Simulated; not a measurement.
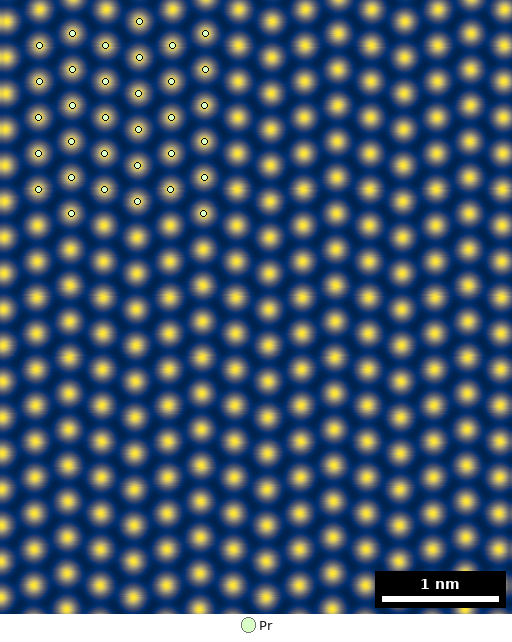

Integrated-DPC-like image of Pr (P6_3/mmc, No. 194) along [100]. Simulated as the projected potential of neutral atoms (B = 0.5 Å²) blurred by a 1.24 Å probe, the thin-sample limit of integrated differential phase contrast. A slight drift was added. Structure: the input geometry of an electronic-structure calculation (not necessarily at equilibrium).

Coloured dots in one corner mark the columns of the model.

**Describe what the image shows.**

The columns repeat on a rectangular net of 3.13 × 11.53 Å (plane group p2mg). All columns are alike (Pr). The shortest distance between visible columns is 3.07 Å in projection. Along the beam the structure repeats every 3.61 Å (by the cell; the image doesn't show it).

The run behind this (4 atoms in its input) took 41 min (wall time) on 4 threads (processor not recorded). The program was a development build.
